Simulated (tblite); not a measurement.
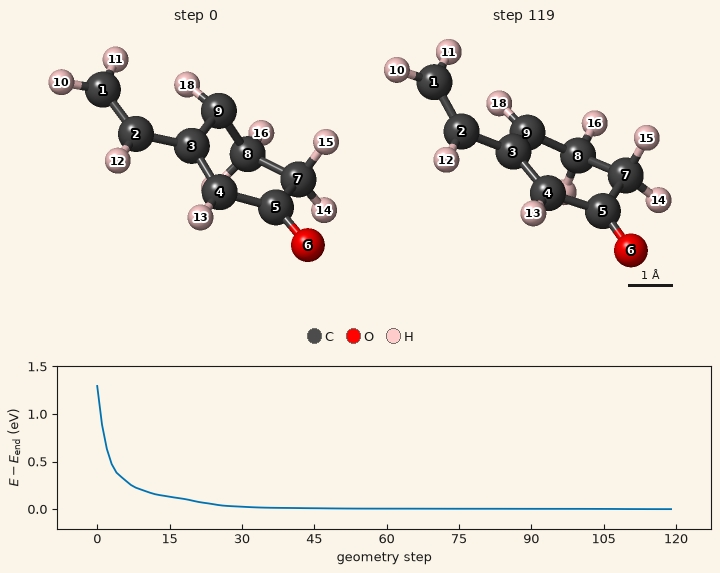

First and last geometry of a relaxation of C8H9O (multiplicity 2), with the history of the run. A ball-and-stick model, seen from a free direction.

Method: GFN2-xTB geometry optimisation, gas phase (tblite 0.8.0). 

Q: Read the history and describe the run.

A: It converged. The energy falls by 1.295 eV in 119 geometry steps. A C atom moves most after the best rigid fit: 0.75 Å. By element the largest moves are C 0.75 Å, H 0.73 Å, O 0.18 Å. Some distances before and after: C–C 1.487 → 1.375 Å, C–O 1.282 → 1.223 Å, C–C 1.352 → 1.403 Å, C–C 1.530 → 1.483 Å. Among the angles between lasting bonds that change: C–C–C 105.7° → 121.6°, C–C–H 112.0° → 120.3°, C–C–H 110.8° → 117.8°. Among other motions, torsion angles change about C–C by about 20°. The run took 0.84 s on 1 thread of AMD EPYC 7B13, with other jobs on the host.

```csv
step,"E − E(0), eV"
0,0.0000
1,-0.4075
2,-0.6618
3,-0.8210
4,-0.9112
5,-0.9567
6,-0.9995
7,-1.0412
8,-1.0692
9,-1.0877
10,-1.1058
16,-1.1727
21,-1.2195
27,-1.2616
33,-1.2769
39,-1.2825
44,-1.2853
50,-1.2882
56,-1.2897
62,-1.2901
67,-1.2905
73,-1.2911
79,-1.2912
85,-1.2916
90,-1.2920
96,-1.2922
102,-1.2926
108,-1.2936
113,-1.2947
119,-1.2951
```
